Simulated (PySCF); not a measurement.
# Property calculation of B2NH5

- system: B2NH5, SMILES BNB
- method: TPSSh/cc-pVTZ, RKS (PySCF 2.14.0)

The geometry comes from this level: PBE0-D4/def2-TZVP.

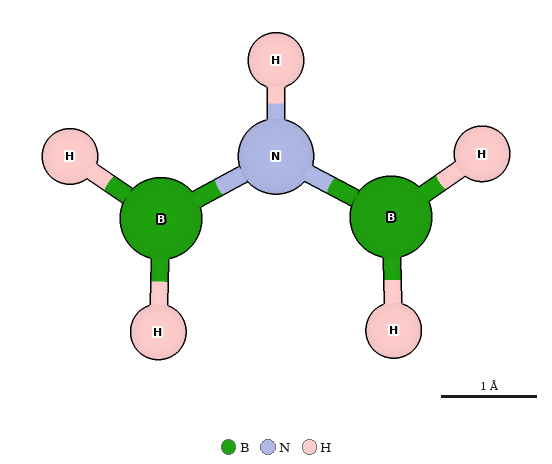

Figure 1. The input geometry (ball-and-stick view, seen at a tilt).

**The input (job.py)**
```python
import numpy
from pyscf import gto, scf, dft, lo

mol = gto.M(
    atom=[
    ('B', (-0.828200, 0.654900, -0.693300)),
    ('N', (0.260000, 0.377700, 0.170800)),
    ('B', (0.695200, -0.910900, 0.567700)),
    ('H', (-1.449400, -0.261400, -1.140100)),
    ('H', (-1.097800, 1.791200, -0.954100)),
    ('H', (0.771000, 1.169500, 0.536500)),
    ('H', (1.631600, -1.014200, 1.305600)),
    ('H', (0.109700, -1.864100, 0.150900)),
],
    verbose=3,
    spin=0,
    basis='cc-pvtz',
    max_memory=1860,
    charge=0,
)

mf = dft.RKS(mol)
mf.xc = 'tpssh'
mf.grids.level = 4
mf.conv_tol = 1e-05
mf.kernel()

e_tot = mf.e_tot
print('E = %.10f Eh' % e_tot)
dip = mf.dip_moment()
pop, q = mf.mulliken_pop()
quad = mf.quad_moment()
occ = mf.mo_coeff[:, mf.mo_occ > 0]
iaos = lo.vec_lowdin(lo.iao.iao(mol, occ), mf.get_ovlp())
c = iaos.T @ mf.get_ovlp() @ occ
pop_iao, q_iao = scf.hf.mulliken_pop(lo.iao.reference_mol(mol), (c * mf.mo_occ[mf.mo_occ > 0]) @ c.T, numpy.eye(c.shape[0]), verbose=0)
print('IAO charges', numpy.round(q_iao, 4))
```

Command:
```bash
OMP_NUM_THREADS=1 python job.py
```

**The program's output**
```
converged SCF energy = -107.557816275325
E = -107.5578162753 Eh
Dipole moment(X, Y, Z, Debye):  0.64684,  1.00302,  0.46300
 ** Mulliken pop  **
pop of  0 B 1s            1.97519
pop of  0 B 2s            0.72641
pop of  0 B 3s            0.14578
pop of  0 B 4s            0.22096
pop of  0 B 2px           0.19894
pop of  0 B 2py           0.29699
pop of  0 B 2pz           0.14565
pop of  0 B 3px           0.27906
pop of  0 B 3py           0.46368
pop of  0 B 3pz           0.21760
pop of  0 B 4px           0.05124
pop of  0 B 4py           0.10410
pop of  0 B 4pz           0.05202
pop of  0 B 3dxy          0.01027
pop of  0 B 3dyz          0.00647
pop of  0 B 3dz^2         0.00733
pop of  0 B 3dxz          0.00964
pop of  0 B 3dx2-y2       0.01155
pop of  0 B 4dxy          0.01714
pop of  0 B 4dyz          0.01053
pop of  0 B 4dz^2         0.01563
pop of  0 B 4dxz          0.00655
pop of  0 B 4dx2-y2       0.01434
pop of  0 B 4f-3          0.00176
pop of  0 B 4f-2          0.00177
pop of  0 B 4f-1          0.00071
pop of  0 B 4f+0          0.00115
pop of  0 B 4f+1          0.00313
pop of  0 B 4f+2          0.00165
pop of  0 B 4f+3          0.00197
pop of  1 N 1s            1.95254
pop of  1 N 2s            0.90077
pop of  1 N 3s            0.21196
pop of  1 N 4s            0.28656
pop of  1 N 2px           0.35363
pop of  1 N 2py           0.35241
pop of  1 N 2pz           0.35047
pop of  1 N 3px           0.61904
pop of  1 N 3py           0.60128
pop of  1 N 3pz           0.62278
pop of  1 N 4px           0.26310
pop of  1 N 4py           0.15060
pop of  1 N 4pz           0.33753
pop of  1 N 3dxy          0.00146
pop of  1 N 3dyz          0.00087
pop of  1 N 3dz^2         0.00027
pop of  1 N 3dxz          0.00060
pop of  1 N 3dx2-y2       0.00086
pop of  1 N 4dxy          0.00947
pop of  1 N 4dyz          0.00587
pop of  1 N 4dz^2         0.00135
pop of  1 N 4dxz          0.00242
pop of  1 N 4dx2-y2       0.00497
pop of  1 N 4f-3          0.00032
pop of  1 N 4f-2          0.00046
pop of  1 N 4f-1          0.00020
pop of  1 N 4f+0          0.00021
pop of  1 N 4f+1          0.00036
pop of  1 N 4f+2          0.00032
pop of  1 N 4f+3          0.00029
pop of  2 B 1s            1.97519
pop of  2 B 2s            0.72640
pop of  2 B 3s            0.14578
pop of  2 B 4s            0.22096
pop of  2 B 2px           0.20646
pop of  2 B 2py           0.28504
pop of  2 B 2pz           0.15010
pop of  2 B 3px           0.32728
pop of  2 B 3py           0.38691
pop of  2 B 3pz           0.24616
pop of  2 B 4px           0.08004
pop of  2 B 4py           0.05825
pop of  2 B 4pz           0.06907
pop of  2 B 3dxy          0.01264
pop of  2 B 3dyz          0.01033
pop of  2 B 3dz^2         0.00434
pop of  2 B 3dxz          0.00549
pop of  2 B 3dx2-y2       0.01246
pop of  2 B 4dxy          0.02139
pop of  2 B 4dyz          0.01884
pop of  2 B 4dz^2         0.00500
pop of  2 B 4dxz          0.00618
pop of  2 B 4dx2-y2       0.01279
pop of  2 B 4f-3          0.00195
pop of  2 B 4f-2          0.00114
pop of  2 B 4f-1          0.00175
pop of  2 B 4f+0          0.00097
pop of  2 B 4f+1          0.00061
pop of  2 B 4f+2          0.00265
pop of  2 B 4f+3          0.00306
pop of  3 H 1s            0.26491
pop of  3 H 2s            0.54474
pop of  3 H 3s            0.19881
pop of  3 H 2px           0.00099
pop of  3 H 2py           0.00194
pop of  3 H 2pz           0.00058
pop of  3 H 3px           0.00291
pop of  3 H 3py           0.00541
pop of  3 H 3pz           0.00257
pop of  3 H 3dxy          0.00009
pop of  3 H 3dyz          0.00007
pop of  3 H 3dz^2         0.00011
pop of  3 H 3dxz          0.00015
pop of  3 H 3dx2-y2       0.00032
pop of  4 H 1s            0.26500
pop of  4 H 2s            0.54842
pop of  4 H 3s            0.21325
pop of  4 H 2px           0.00040
pop of  4 H 2py           0.00272
pop of  4 H 2pz           0.00034
pop of  4 H 3px           0.00286
pop of  4 H 3py           0.00400
pop of  4 H 3pz           0.00224
pop of  4 H 3dxy          0.00024
pop of  4 H 3dyz          0.00016
pop of  4 H 3dz^2         0.00006
pop of  4 H 3dxz          0.00006
pop of  4 H 3dx2-y2       0.00014
pop of  5 H 1s            0.27235
pop of  5 H 2s            0.44541
pop of  5 H 3s            0.05978
pop of  5 H 2px           0.00397
pop of  5 H 2py           0.00623
pop of  5 H 2pz           0.00324
pop of  5 H 3px           0.01617
pop of  5 H 3py           0.01243
pop of  5 H 3pz           0.01791
pop of  5 H 3dxy          0.00104
pop of  5 H 3dyz          0.00098
pop of  5 H 3dz^2         0.00059
pop of  5 H 3dxz          0.00042
pop of  5 H 3dx2-y2       0.00106
pop of  6 H 1s            0.26498
pop of  6 H 2s            0.54844
pop of  6 H 3s            0.21328
pop of  6 H 2px           0.00187
pop of  6 H 2py           0.00038
pop of  6 H 2pz           0.00121
pop of  6 H 3px           0.00280
pop of  6 H 3py           0.00410
pop of  6 H 3pz           0.00220
pop of  6 H 3dxy          0.00027
pop of  6 H 3dyz          0.00018
pop of  6 H 3dz^2         0.00007
pop of  6 H 3dxz          0.00006
pop of  6 H 3dx2-y2       0.00007
pop of  7 H 1s            0.26491
pop of  7 H 2s            0.54474
pop of  7 H 3s            0.19881
pop of  7 H 2px           0.00091
pop of  7 H 2py           0.00208
pop of  7 H 2pz           0.00053
pop of  7 H 3px           0.00415
pop of  7 H 3py           0.00344
pop of  7 H 3pz           0.00331
pop of  7 H 3dxy          0.00012
pop of  7 H 3dyz          0.00012
pop of  7 H 3dz^2         0.00007
pop of  7 H 3dxz          0.00011
pop of  7 H 3dx2-y2       0.00032
 ** Mulliken atomic charges  **
charge of    0B =      0.00080
charge of    1N =     -0.03294
charge of    2B =      0.00075
charge of    3H =     -0.02361
charge of    4H =     -0.03989
charge of    5H =      0.15841
charge of    6H =     -0.03992
charge of    7H =     -0.02361
Traceless quadrupole moment (Debye*A):

IAO charges [ 0.0857 -0.4282  0.0857 -0.0018 -0.0079  0.2763 -0.0079 -0.0018]
```

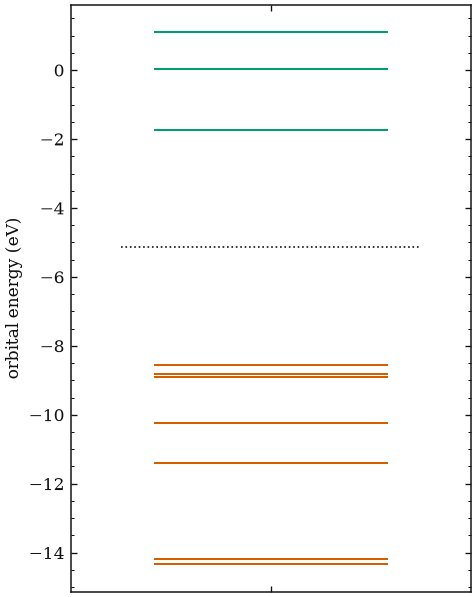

Figure 2. Orbital energies near the frontier; the dotted line parts filled from empty levels, and levels within 0.02 eV of each other stand side by side. Highest filled −8.55 eV, lowest empty −1.72 eV, 6.83 eV apart.

**Summary**

| quantity | value |
| --- | --- |
| outcome | converged |
| total energy | −107.557816 hartree |
| basis functions | 160 |
| HOMO | −8.55 eV |
| LUMO | −1.72 eV |
| dipole moment | 1.28 D |
| hardware | 1 thread of Arm Neoverse V1, 24 GiB of memory available, shared host |
| wall time | 43 s |
| peak memory | 1.2 GiB |
